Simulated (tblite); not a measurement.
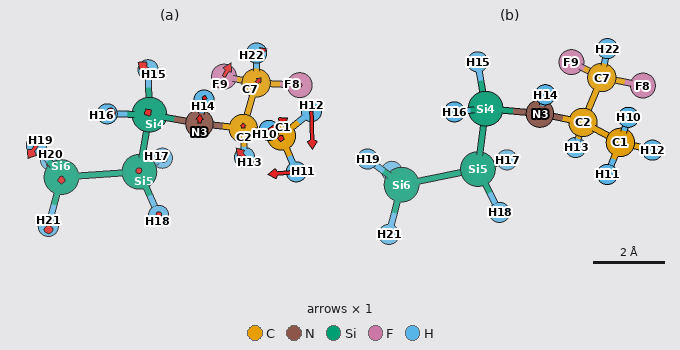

The structure of C$_{3}$H$_{13}$F$_{2}$NSi$_{3}$ before (left) and after (right) a relaxation, at one scale. The red arrows give the displacements, at their true length.

The picture is a ball-and-stick view, seen at a tilt.

Level of theory: GFN2-xTB geometry optimisation, gas phase in tblite. 

> What changed between the two?

The atom that moves furthest after the best rigid fit is H12 (1.19 Å). Largest moves by element: H 1.19 Å, F 0.48 Å, N 0.28 Å, Si 0.28 Å, C 0.22 Å. Among the contacts that change: Si4–Si5 2.244 → 2.313 Å, C7–F9 1.401 → 1.356 Å, N3–H14 1.044 → 1.010 Å, C1–H12 1.118 → 1.087 Å. Among the angles between lasting bonds that change: H17–Si5–H18 112.5° → 101.9°, Si4–Si5–Si6 105.4° → 114.7°, N3–Si4–H16 109.4° → 100.5°. Among other motions, groups turn about C1–C2 by about 50°. The energy falls by 75.9 kJ/mol in 105 geometry steps.

Timing: the GFN2-xTB geometry optimisation behind this (22 atoms in its input) took 2.2 s of wall time on one thread of Arm Neoverse N1, with a peak memory of 0.18 GiB. The host was shared with other jobs, which can slow a run.
